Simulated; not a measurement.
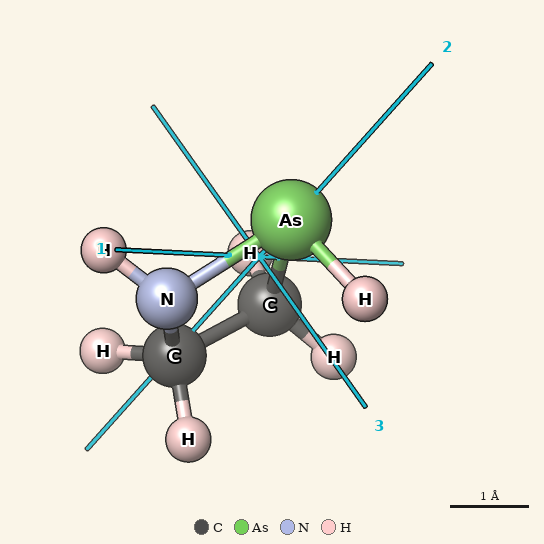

The three principal axes of inertia are drawn and numbered. Distant atoms are faded towards the background colour. Computed geometry: PBE-D4/def2-SVP optimisation. No frequency run is at hand to confirm it as a minimum. Masses are those of the most abundant isotopes; constants are for the rigid equilibrium geometry.

**Which line is the a axis (least moment of inertia), which b and which c?**

a is line 2, b is line 1, c is line 3; the moments are 52.7, 118, 158 u Å².

**What kind of rotor is it, and what are its rotational constants in MHz?**

An asymmetric top (C1): A = 9596, B = 4267, C = 3196 MHz. Ray's parameter κ is −0.67, nearer the prolate limit.

Cost: a run of the calculation behind this (10 atoms in its input) took 6.5 s of wall time on 4 threads of Arm Neoverse V1. The host was shared with other jobs. The program was a development build.
